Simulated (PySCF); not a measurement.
## Electronic structure of C$_{4}$H$_{3}$FN$_{2}$Si in real space

The calculation's input:

```
{"job": {"kind": "uv", "xc": "CAM-B3LYP", "basis": "def2-SVPD", "nstates": 8, "ntriplets": 3}, "charge": 0, "multiplicity": 1}
N     -3.199839    -0.456029     1.751064
C     -2.409643    -0.282334     0.940970
Si    -1.129182    -0.002652    -0.391894
C      0.476285    -0.552732     0.431470
C      1.673322    -0.065625     0.112918
F      2.798141    -0.497419     0.721074
C      1.888551     0.926398    -0.877174
N      2.038470     1.723326    -1.685889
H     -1.125535     1.417753    -0.726878
H     -1.453482    -0.896280    -1.504297
H      0.448336    -1.311737     1.202673
```

Launched as:

```sh
OMP_NUM_THREADS=1 python probes_run.py task.json out
```

Geometry: GFN2-xTB.

Computed with PySCF 2.14.0, CAM-B3LYP/def2-SVPD, SCF density, gas phase.

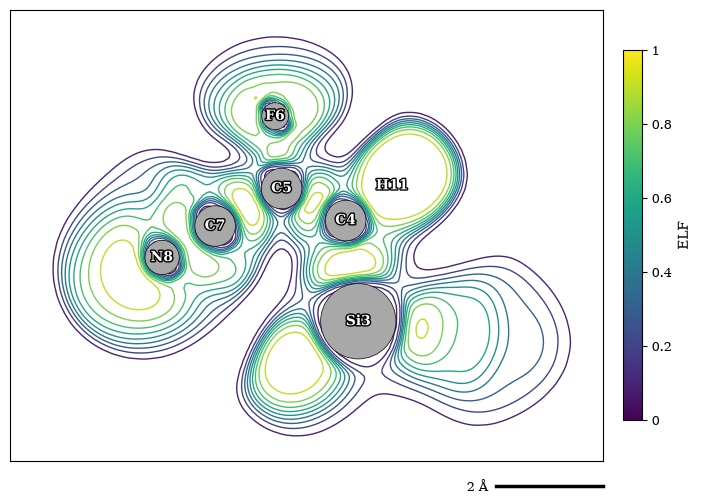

Figure 1. ELF on the plane of atoms F6, C5 and C7. Grey discs cover the atomic cores.

Q: Describe what can be read from this map.

A:
- Atoms in the plane: Si, C, F, N and H.
- C–N (1.15 Å): the ELF peaks at about 0.85 between the atoms; a short, multiple covalent bond.
- C–C (1.33 Å): the ELF peaks at about 0.95 between the atoms (a short, multiple covalent bond).
- C–F (1.35 Å): the ELF peaks at about 0.85 between the atoms, as expected for a shared but strongly polarised pair.
- C–Si (1.89 Å): the ELF peaks at about 1 between the atoms: localised, covalent bonding.
- C–H (1.08 Å): the ELF climbs to about 1 towards the hydrogen, as it does in any bond to H (an ordinary covalent bond to hydrogen).
- The ELF also peaks beside N8 and F6, away from the bonds: lone-pair regions.

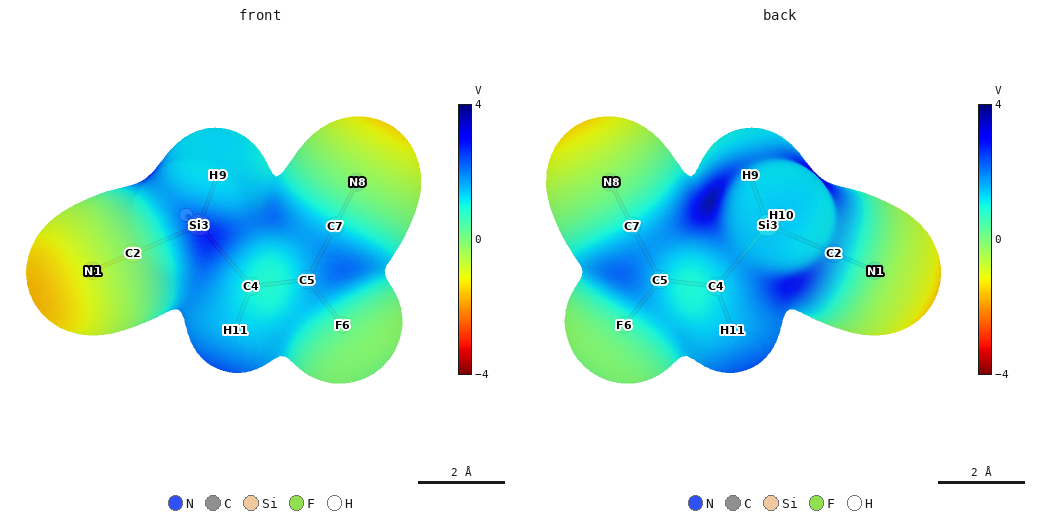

Figure 2. The electrostatic potential painted on the density surface at 0.004 e/bohr³, seen from the front and from behind; the colour scale runs from red (negative) to blue (positive).

Q: Describe the electrostatic potential map.

A: The most negative region (about −1.7 V, or −39 kcal/mol for a unit charge) lies over N1, the most positive (about +3.3 V, or +76 kcal/mol for a unit charge) over Si3. N1 is a likely acceptor of a hydrogen bond.

Timing: the TDDFT CAM-B3LYP/def2-SVPD run behind this (11 atoms in its input) took 72 s (wall time) on one thread of Arm Neoverse N1, with a peak memory of 0.86 GiB. The host was shared with other jobs, which can slow a run.
